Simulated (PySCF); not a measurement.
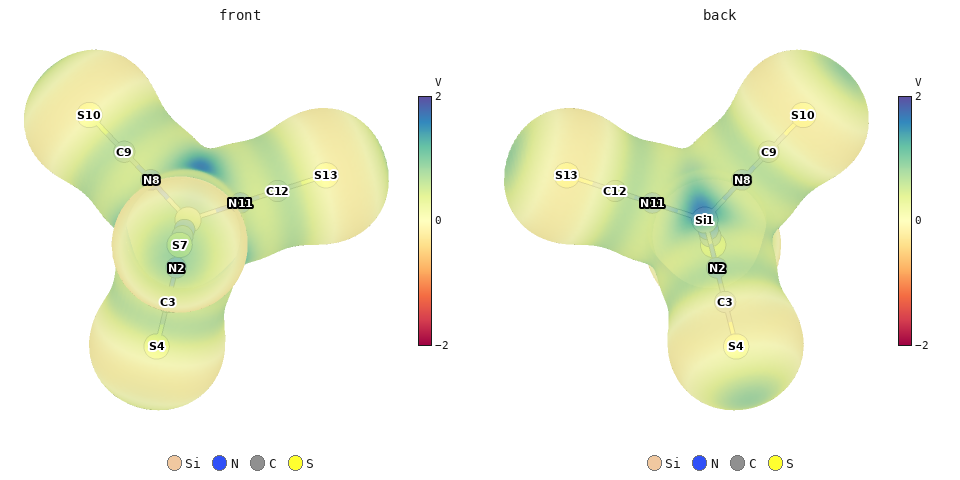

Figure 1: C₄N₄S₄Si (Si(NCS)4). The molecular electrostatic potential painted on the density surface at 0.002 e/bohr³, seen from the front and from behind; red is negative and blue positive.

Geometry: PBE0-D3(BJ)/def2-SVP.

Method: PBE0/pcSseg-1, SCF density, gas phase, non-relativistic (PySCF 2.14.0).

```yaml
atoms:
  - { symbol: Si, position_ang: [-0.0089, -0.0036, 0.0022] }
  - { symbol: N, position_ang: [-0.0276, -0.0070, 1.6985] }
  - { symbol: C, position_ang: [-0.0163, -0.0100, 2.8971] }
  - { symbol: S, position_ang: [-0.0029, -0.0136, 4.4629] }
  - { symbol: N, position_ang: [1.5970, -0.0017, -0.5449] }
  - { symbol: C, position_ang: [2.7299, -0.0080, -0.9365] }
  - { symbol: S, position_ang: [4.2100, -0.0151, -1.4473] }
  - { symbol: N, position_ang: [-0.8018, 1.3823, -0.5703] }
  - { symbol: C, position_ang: [-1.3514, 2.3710, -0.9666] }
  - { symbol: S, position_ang: [-2.0689, 3.6618, -1.4872] }
  - { symbol: N, position_ang: [-0.8006, -1.3879, -0.5760] }
  - { symbol: C, position_ang: [-1.3533, -2.3693, -0.9860] }
  - { symbol: S, position_ang: [-2.0744, -3.6510, -1.5236] }
```

Q: Describe the electrostatic potential map.

A: The most negative region (about −0.2 V) lies over S4, S7, S10 and S13, the most positive (about +1.5 V) over Si1.

Q: What dipole moment does the calculation give?

A: Its dipole moment is zero.

The PBE0/pcSseg-1 NMR shielding run behind this (13 atoms in its input) took 35 s (wall time) on 2 threads of AMD EPYC 9R45, with a peak memory of 2.2 GiB. The host was shared, so the time is rough.
